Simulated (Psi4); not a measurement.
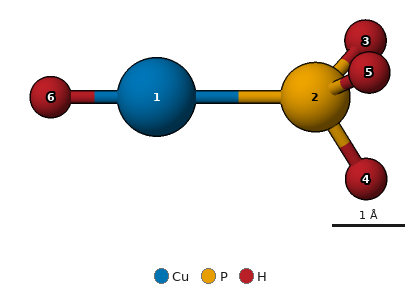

Fig. 1: The input geometry (ball-and-stick view, seen on its broad side; atoms are numbered from 1 in the order of the input). Sticks mark near contacts. Bond lengths as drawn: Cu–H 1.49 Å, Cu–P 2.23 Å and H–P 1.38 Å.

Polarizability calculation, with input and output: CuPH4

System: CuPH4 (Cu(PH3)H), SMILES [H][Cu]<-[PH3].
Method: HF/cc-pVDZ-DK, RHF, sfX2C (Psi4 1.11).

The geometry comes from this level: GFN2-xTB.

Log
```
Psi4 1.11 release

   => Loading Basis Set <=

    Name: CC-PVDZ-DK
    Role: ORBITAL
    Keyword: BASIS

         ---------------------------------------------------------
                                   SCF
                              RHF Reference
                        1 Threads,   1525 MiB Core
         ---------------------------------------------------------

  ==> Geometry <==

    Molecular point group: c1
    Full point group: C1

    Geometry (in Angstrom), charge = 0, multiplicity = 1:

       Center              X                  Y                   Z               Mass
    ------------   -----------------  -----------------  -----------------  -----------------
         CU           0.000263251904     0.003832311380    -0.782439457338    62.929597720000
         P           -0.000106748096    -0.006357688620     1.451000542662    30.973761998420
         H            0.762753251904    -0.910427688620     2.169720542662     1.007825032230
         H           -1.160556748096    -0.231507688620     2.171750542662     1.007825032230
         H            0.389123251904     1.094212311380     2.192350542662     1.007825032230
         H           -0.004476748096     0.003822311380    -2.271519457338     1.007825032230

  Running in c1 symmetry.

  Rotational constants: A =      4.02136  B =      0.13445  C =      0.13445 [cm^-1]
  Rotational constants: A = 120557.28051  B =   4030.81628  C =   4030.79134 [MHz]
  Nuclear repulsion =  148.284566554973424

  Charge       = 0
  Multiplicity = 1
  Electrons    = 48
  Nalpha       = 24
  Nbeta        = 24

  ==> Algorithm <==

  SCF Algorithm Type is PK.
  DIIS enabled.
  MOM disabled.
  Fractional occupation disabled.
  Guess Type is SAD.
  Energy threshold   = 1.00e-06
  Density threshold  = 1.00e-06
  Integral threshold = 1.00e-12

  ==> Primary Basis <==

  Basis Set: CC-PVDZ-DK
    Blend: CC-PVDZ-DK
    Number of shells: 35
    Number of basis functions: 81
    Number of Cartesian functions: 88
    Spherical Harmonics?: true
    Max angular momentum: 3

   => Loading Basis Set <=

    Name: (CC-PVDZ-DK AUX)
    Role: DECON
    Keyword: BASIS_RELATIVISTIC

  ==> Integral Setup <==

  Using in-core PK algorithm.
   Calculation information:
      Number of atoms:                   6
      Number of AO shells:              35
      Number of primitives:            244
      Number of atomic orbitals:        88
      Number of basis functions:        81

      Integral cutoff                 1.00e-12
      Number of threads:                 1

  Performing in-core PK
  Using 11032362 doubles for integral storage.
  We computed 196857 shell quartets total.
  Whereas there are 198765 unique shell quartets.

  ==> DiskJK: Disk-Based J/K Matrices <==

    J tasked:                  Yes
    K tasked:                  Yes
    wK tasked:                  No
    Memory [MiB]:             1144
    Schwarz Cutoff:          1E-12

 OEINTS: Using relativistic (X2C) overlap, kinetic, and potential integrals.
         ------------------------------------------------------------
         Spin-Free X2C Integrals at the One-Electron Level (SFX2C-1e)
         ------------------------------------------------------------

  ==> X2C Options <==

    Computational Basis: CC-PVDZ-DK
    X2C Basis: (CC-PVDZ-DK AUX)
    The X2C Hamiltonian will be computed in the X2C Basis

    Comparing only 81 out of 191 elements of H_Dirac

    The 1-norm of |H_X2C - H_Dirac| is: 426.741186394759

    WARNING: The X2C and Dirac Hamiltonians have substatially different eigenvalues!
             This is probably caused by the recontraction of the basis set.

  Minimum eigenvalue in the overlap matrix is 4.8835894595E-03.
  Reciprocal condition number of the overlap matrix is 1.0176376056E-03.
    Using symmetric orthogonalization.

  ==> Pre-Iterations <==

  SCF Guess: Superposition of Atomic Densities via on-the-fly atomic UHF (no occupation information).

   -------------------------
    Irrep   Nso     Nmo
   -------------------------
     A         81      81
   -------------------------
    Total      81      81
   -------------------------

  ==> Iterations <==

                        Total Energy        Delta E     RMS |[F,P]|

   @RHF iter SAD: -1993.83203103428286   -1.99383e+03   0.00000e+00
   @RHF iter   1: -1994.07352633035680   -2.41495e-01   4.68038e-02 DIIS/ADIIS
   @RHF iter   2: -1956.91150015569997    3.71620e+01   9.06226e-02 DIIS/ADIIS
   @RHF iter   3: -1996.63812970964841   -3.97266e+01   1.91292e-02 DIIS/ADIIS
   @RHF iter   4: -1996.99505231315516   -3.56923e-01   3.49472e-03 DIIS/ADIIS
   @RHF iter   5: -1997.00983809040667   -1.47858e-02   6.22839e-04 DIIS/ADIIS
   @RHF iter   6: -1997.01068249917421   -8.44409e-04   2.75447e-04 DIIS/ADIIS
   @RHF iter   7: -1997.01079770132606   -1.15202e-04   3.89979e-05 DIIS
   @RHF iter   8: -1997.01079977502377   -2.07370e-06   1.56177e-05 DIIS
   @RHF iter   9: -1997.01080018035486   -4.05331e-07   2.35047e-06 DIIS
   @RHF iter  10: -1997.01080020312975   -2.27749e-08   4.29114e-07 DIIS
  Energy and wave function converged.

  ==> Post-Iterations <==

    Orbital Energies [Eh]
    ---------------------

    Doubly Occupied:

       1A   -332.484297     2A    -80.221308     3A    -41.675735
       4A    -35.819526     5A    -35.819518     6A    -35.819481
       7A     -7.584569     8A     -5.441575     9A     -5.441570
      10A     -5.440466    11A     -5.164063    12A     -3.372233
      13A     -3.365225    14A     -3.365220    15A     -0.927180
      16A     -0.582866    17A     -0.582474    18A     -0.537165
      19A     -0.482922    20A     -0.482921    21A     -0.478029
      22A     -0.478027    23A     -0.427509    24A     -0.315870

    Virtual:

      25A      0.072568    26A      0.072713    27A      0.084776
      28A      0.153509    29A      0.153960    30A      0.163319
      31A      0.228876    32A      0.262214    33A      0.348256
      34A      0.348876    35A      0.425637    36A      0.425999
      37A      0.439329    38A      0.534539    39A      0.534853
      40A      0.550542    41A      0.631880    42A      0.632424
      43A      0.702992    44A      0.703382    45A      0.756644
      46A      0.802201    47A      0.804355    48A      0.813518
      49A      0.877045    50A      1.043039    51A      1.176663
      52A      1.178705    53A      1.285390    54A      1.480152
      55A      1.563756    56A      1.592707    57A      1.592752
      58A      1.694137    59A      1.694376    60A      1.779273
      61A      1.794086    62A      1.794182    63A      1.886656
      64A      1.887034    65A      2.006308    66A      2.302510
      67A      2.354014    68A      2.355167    69A      2.550890
      70A      3.301103    71A      3.301166    72A      3.375237
      73A      3.375941    74A      3.810790    75A      5.345180
      76A      5.345190    77A      5.345759    78A      5.345764
      79A      5.392293    80A      5.392385    81A      5.634652

    Final Occupation by Irrep:
              A
    DOCC [    24 ]
    NA   [    24 ]
    NB   [    24 ]

  @RHF Final Energy: -1997.01080020312975

   => Energetics <=

    Nuclear Repulsion Energy =            148.2845665549734235
    One-Electron Energy =               -3077.9714807069435665
    Two-Electron Energy =                 932.6761139488402250
    Total Energy =                      -1997.0108002031297474

Computation Completed

Properties will be evaluated at   0.000000,   0.000000,   0.000000 [a0]

Properties computed using the HF density matrix

 Multipole Moments:

 ------------------------------------------------------------------------------------
     Multipole            Electronic (a.u.)      Nuclear  (a.u.)        Total (a.u.)
 ------------------------------------------------------------------------------------

 L = 1.  Multiply by 2.5417464519 to convert [e a0] to [Debye]
 Dipole X            :          0.0177380           -0.0134622            0.0042757
 Dipole Y            :          0.0475046           -0.0531562           -0.0056516
 Dipole Z            :         -3.7112974            6.3051960            2.5938987
 Magnitude           :                                                    2.5939083

 ------------------------------------------------------------------------------------

         ---------------------------------------------------------
                       CPSCF Linear Response Solver
         ---------------------------------------------------------

   ==> Requested Responses <==

    Dipole polarizabilities

   ==> Coupled-Perturbed RHF Solver <==

    Maxiter             =         100
    Convergence         =   1.000E-06
    Number of equations =           3
   -----------------------------------------------------
     Iter   Residual RMS      Max RMS  Remain  Time [s]
   -----------------------------------------------------
    Guess      2.071e+00    2.184e+00       3         0
        1      8.985e-01    9.293e-01       3         0
        2      3.467e-01    5.328e-01       3         0
        3      8.688e-02    1.052e-01       3         0
        4      2.549e-02    3.273e-02       3         0
        5      1.225e-02    1.555e-02       3         1
        6      2.862e-03    3.086e-03       3         1
        7      9.205e-04    9.833e-04       3         1
        8      3.825e-04    4.932e-04       3         1
        9      1.115e-04    1.206e-04       3         1
       10      1.909e-05    2.472e-05       3         1
       11      4.333e-06    5.174e-06       3         2
       12      1.118e-06    1.452e-06       2         2
       13      3.419e-07    2.436e-07       0         2
   -----------------------------------------------------

    Solver has converged.

   ==> Response Properties <==

    => Dipole polarizabilities <=

              X          Y          Z
    ----- ---------- ---------- ----------
      X     43.78178   -0.00146   -0.01213
      Y     -0.00146   43.77276   -0.06666
      Z     -0.01213   -0.06666   54.20289

	total time  =         69 seconds =       1.15 minutes

    Psi4 run time: 0:01:08.57
```

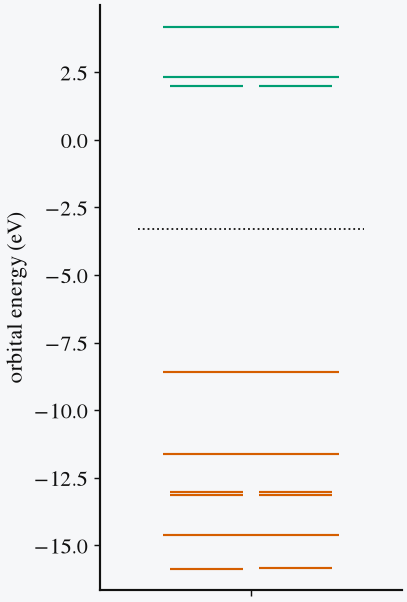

Fig. 2: Orbital energies near the frontier; the dotted line parts filled from empty levels, and levels within 0.02 eV of each other stand side by side. Highest filled −8.60 eV, lowest empty 1.97 eV, 10.57 eV apart.

This output came from the following input.

Input (job.in)
```
memory 1.6 GB

molecule system {
  0 1
  Cu     0.002430     0.011570    -1.604250
  P      0.002060     0.001380     0.629190
  H      0.764920    -0.902690     1.347910
  H     -1.158390    -0.223770     1.349940
  H      0.391290     1.101950     1.370540
  H     -0.002310     0.011560    -3.093330
  symmetry c1
}

set basis cc-pVDZ-DK
set reference rhf
set puream true
set scf_type pk
set relativistic x2c

e_tot, wfn = properties('hf', properties=['dipole_polarizabilities'], return_wfn=True)
```

Command:
```bash
psi4 job.in job.out -n 1
```

Summary

| quantity | value |
| --- | --- |
| outcome | converged |
| total energy | −1997.010800 hartree |
| basis functions | 81 |
| HOMO | −8.60 eV |
| LUMO | 1.97 eV |
| dipole moment | 6.59 D |
| hardware | 1 thread of AMD EPYC (Zen 3), 64 GiB of memory available, shared host |
| wall time | 70 s |
| peak memory | 1.3 GiB |
